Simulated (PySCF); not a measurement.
## C$_{7}$H$_{11}$Cl: excited-state calculation

C$_{7}$H$_{11}$Cl, computed with TDDFT wB97X-D/def2-SVPD, vertical, gas phase, core orbitals frozen in the response (PySCF 2.14.0).

The geometry comes from this level: GFN2-xTB. It belongs to a series of runs on one base structure; here: wB97X-D/def2-SVPD; 1 states; guess huckel.

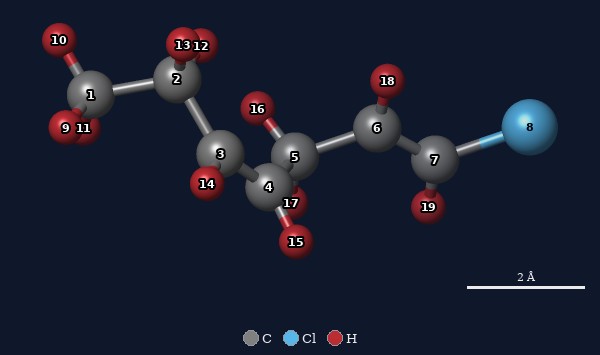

Fig. 1: The structure as given in the input (ball-and-stick view, seen at a tilt; atoms are numbered from 1 in the order of the input). Bond lengths as drawn: C–C 1.32 to 1.53 Å, C–Cl 1.72 Å and C–H 1.08 to 1.09 Å.

## Input file
```
{"job": {"kind": "uv", "xc": "wB97X-D", "basis": "def2-SVPD", "nstates": 1, "ntriplets": 5, "tda": false, "scf": {"guess": "huckel"}}, "charge": 0, "multiplicity": 1}
C     -2.885302     0.695033    -0.509533
C     -1.716971     0.654910     0.477005
C     -1.083959    -0.701673     0.489536
C      0.089447    -1.047930    -0.016712
C      1.082513    -0.144634    -0.693122
C      2.254683     0.082514     0.212518
C      3.482962    -0.308601    -0.074715
Cl     4.816243    -0.056613     0.989721
H     -3.625017    -0.060797    -0.255959
H     -3.367249     1.669634    -0.490586
H     -2.531672     0.501349    -1.519673
H     -0.993442     1.426894     0.214851
H     -2.091649     0.875218     1.479868
H     -1.697077    -1.471229     0.942303
H      0.416422    -2.075920     0.068507
H      0.624590     0.815769    -0.932708
H      1.419684    -0.609166    -1.621910
H      2.039384     0.570270     1.152493
H      3.756604    -0.805778    -0.992743
```

The first line tells a small driver script what to run in PySCF; the rest is the geometry in Å.

Run on 1 CPU thread, shared host.

Run as:
```bash
OMP_NUM_THREADS=1 python <driver script> task.json out
```

## What the program printed
```
final grid: 149296 points
cycle   1  E = -731.1972247488  dE = -1.801e+00  |g| = 2.715e+00  |ddm| = 1.409e+01
cycle   2  E = -729.0338732361  dE =  2.163e+00  |g| = 3.215e+00  |ddm| = 3.219e+01
cycle   3  E = -732.9296244490  dE = -3.896e+00  |g| = 7.417e-01  |ddm| = 3.104e+01
cycle   4  E = -733.0790177791  dE = -1.494e-01  |g| = 3.204e-01  |ddm| = 3.502e+00
cycle   5  E = -733.1041082024  dE = -2.509e-02  |g| = 8.479e-02  |ddm| = 1.016e+00
cycle   6  E = -733.1059500662  dE = -1.842e-03  |g| = 3.334e-02  |ddm| = 2.527e-01
cycle   7  E = -733.1062910063  dE = -3.409e-04  |g| = 9.708e-03  |ddm| = 1.136e-01
cycle   8  E = -733.1063348851  dE = -4.388e-05  |g| = 2.902e-03  |ddm| = 4.562e-02
cycle   9  E = -733.1063397288  dE = -4.844e-06  |g| = 8.033e-04  |ddm| = 1.796e-02
cycle  10  E = -733.1063399603  dE = -2.315e-07  |g| = 4.463e-04  |ddm| = 2.838e-03
cycle  11  E = -733.1063400172  dE = -5.687e-08  |g| = 1.054e-04  |ddm| = 1.727e-03
cycle  12  E = -733.1063400220  dE = -4.799e-09  |g| = 4.246e-05  |ddm| = 4.711e-04
cycle  13  E = -733.1063400225  dE = -5.657e-10  |g| = 1.009e-05  |ddm| = 1.545e-04
converged SCF energy = -733.1063400225

Static polarisability (au): isotropic 103.015, principal 78.666 83.493 146.885

Singlet excitations
state   eV       nm        f      main configurations
  1   6.4313    192.8   0.68835   H->L 0.94

Triplet excitations (Tamm-Dancoff, eV): 4.2679 4.5605 6.3653 7.0111 7.1592
```

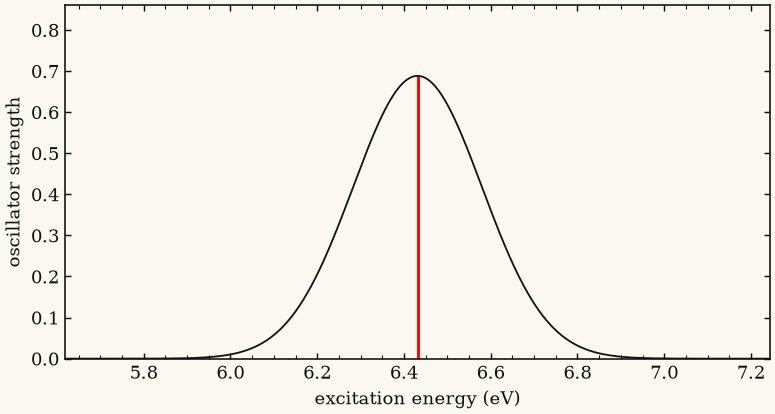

Fig. 2: Computed excitations as sticks (degenerate states added up, dark ones marked on the axis), with a Gaussian envelope of 0.35 eV full width at half maximum, scaled to the tallest. Of the 1 states the lowest lies at 6.43 eV (f = 0.688); the strongest line is at 6.43 eV, or 193 nm (f = 0.688).

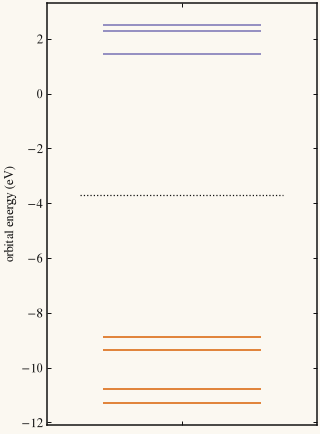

Fig. 3: Orbital energies near the frontier; the dotted line parts filled from empty levels, and levels within 0.02 eV of each other stand side by side. Highest filled −8.88 eV, lowest empty 1.46 eV, 10.34 eV apart.

## Results in brief

```csv
quantity,value
outcome,converged
total energy,−733.106340 hartree
HOMO,−8.88 eV
LUMO,1.46 eV
dipole moment,2.24 D
mean polarisability,103.01 a.u.
lowest singlet excitation,6.43 eV
wall time,60 s
peak memory,1.1 GiB
```

Settings chosen away from the usual ones: wB97X-D/def2-SVPD; 1 states; guess huckel.

Hardware: one thread of Arm Neoverse V2. The machine was shared with other jobs.
